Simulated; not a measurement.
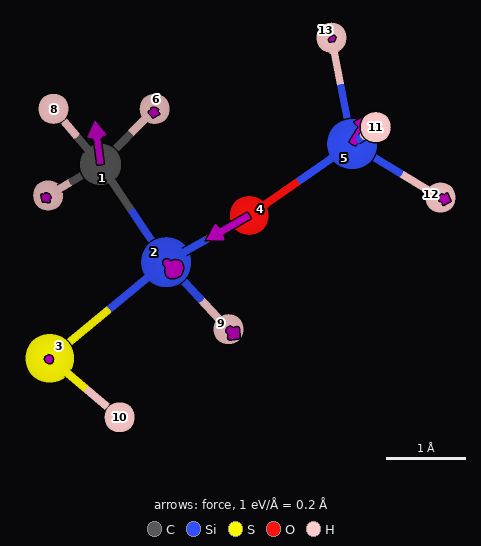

Starting geometry of CH8OSSi2 (coarse preliminary run) with the computed forces as purple arrows. A ball-and-stick model, seen at a tilt.

The start comes from a force field.

Computed with RKS PBE-D4/def2-SVP.

The input:
```yaml
crystal:
  periodic: [false, false, false]
  atoms:
    - {symbol: C, position_ang: [-1.814100, 0.192100, -0.522200]}
    - {symbol: Si, position_ang: [-0.426800, -0.824900, -0.078900]}
    - {symbol: S, position_ang: [-1.089400, -2.263000, 1.359000]}
    - {symbol: O, position_ang: [0.917100, 0.017800, 0.583000]}
    - {symbol: Si, position_ang: [1.935100, 1.163400, 0.131600]}
    - {symbol: H, position_ang: [-1.584900, 0.990900, -1.294300]}
    - {symbol: H, position_ang: [-2.657200, -0.357900, -0.938100]}
    - {symbol: H, position_ang: [-2.208800, 0.801100, 0.325800]}
    - {symbol: H, position_ang: [0.069300, -1.549100, -1.220300]}
    - {symbol: H, position_ang: [0.156800, -2.795200, 1.605400]}
    - {symbol: H, position_ang: [2.791600, 1.500100, 1.325100]}
    - {symbol: H, position_ang: [2.780700, 0.680200, -0.957700]}
    - {symbol: H, position_ang: [1.151100, 2.409700, -0.303700]}
basis:
  gaussian: {orbitals: def2-SVP}
hamiltonian: {xc: pbe, dispersion: d4}
relax: {f_tol: 0.03, max_steps: 200}
```

Launched with:
```bash
dft run in.yaml --threads 4 --pin off --events-out ev --progress --plain --max-ram 10444MiB
```

### What follows when this structure is relaxed?

It isn't relaxed: the largest force vector, on O4, is 3.46 eV/Å. The final displacements follow the starting forces only in part (cosine between the two patterns 0.33). H10 moves most after the best rigid fit: 0.19 Å. Largest moves by element: H 0.19 Å, S 0.12 Å, O 0.10 Å, Si 0.08 Å, C 0.07 Å. Some distances before and after: C1–Si2 1.776 → 1.875 Å, O4–Si5 1.598 → 1.671 Å, Si2–H9 1.440 → 1.505 Å, Si5–H12 1.461 → 1.507 Å. Bond angles that change, for instance: Si2–O4–Si5 137.8° → 144.1°, H6–C1–H8 101.8° → 108.1°, C1–Si2–O4 115.2° → 110.8°. The energy falls by 0.368 eV in 5 accepted moves (6 points after the start). Largest force component: 2.8 eV/Å at the start, 0.019 eV/Å at the end. The line search rejected the trial step at point 3 of the run, counted from 0.

Timing: the run behind this (13 atoms in its input) took 14 s (wall time) on 4 threads of Arm Neoverse V1. The host was shared, so the time is rough. The program was a development build.
